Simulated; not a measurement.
## Electronic structure of C2Hf2 in real space

| atom | x (Å) | y (Å) | z (Å) |
| --- | --- | --- | --- |
| Hf | 0.7651 | -0.2080 | -1.2865 |
| Hf | -0.7943 | -0.7628 | 1.0349 |
| C | 0.8626 | 0.3222 | 0.6565 |
| C | -0.8334 | 0.6485 | -0.4048 |

Geometry: B3LYP-D4/def2-TZVP; core potentials replace the inner electrons of Hf.

All numbers below come from RKS PBE0-D4/def2-TZVP.

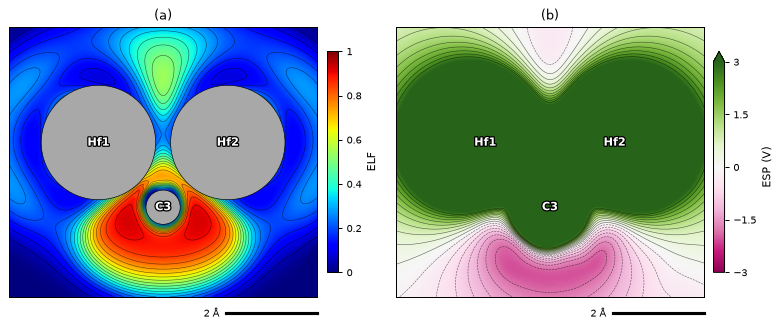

Figure 1. (a) ELF; (b) electrostatic potential on the plane of atoms Hf1, Hf2 and C3. Grey discs cover the atomic cores in the ELF map.

Read the bonding off the picture.

Answer.
- The section cuts through Hf and C sites.
- C–Hf (2.02 Å): the ELF peaks at about 0.75 in the valence shell of C, 0.7 Å from its nucleus, and drops to about 0.35 between the two atoms.
- Hf–Hf (2.85 Å): the ELF is about 0.30 at the midpoint.
- In this plane, outside the dense part of the molecule, the potential is most negative (−2.1 V) near C3.

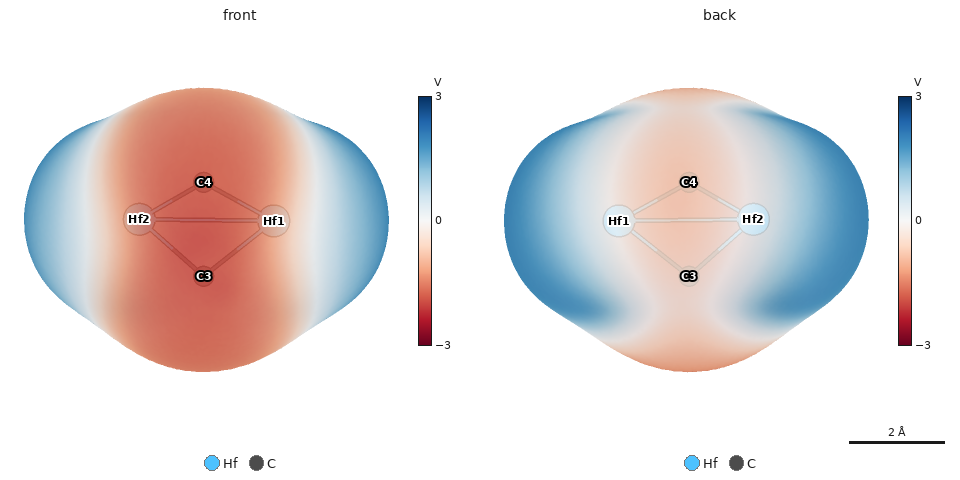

Figure 2. The electrostatic potential painted on the density surface at 0.001 e/bohr³, seen from the front and from behind; red is negative and blue positive.

Describe the electrostatic potential map.

Answer. The most negative region (about −2.0 V, or −46 kcal/mol for a unit charge) lies over C3 and C4, the most positive (about +1.9 V, or +44 kcal/mol for a unit charge) over Hf1 and Hf2.

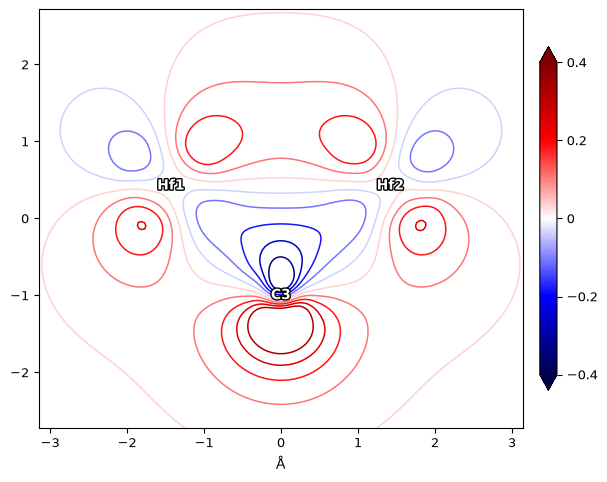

Figure 3. The HOMO−1 on the plane of atoms Hf1, Hf2 and C3 (values in Å⁻³ᐟ²; the overall sign is arbitrary).

Describe this orbital and give its energy.

Answer. By Hirshfeld shares it lies mainly on C4 (about 25 %), C3 (about 25 %), Hf2 (about 25 %) and Hf1 (about 25 %). Its energy is −5.18 eV.

Time and hardware: the PBE0-D4/def2-TZVP single point behind this (4 atoms in its input) needed 2.7 s of wall time on 4 threads of Arm Neoverse N1. Launch command: `dft run in.yaml --threads 4 --pin off --events-out ev --progress --plain --max-ram 3916MiB`. The host was shared, and the program was a development build.
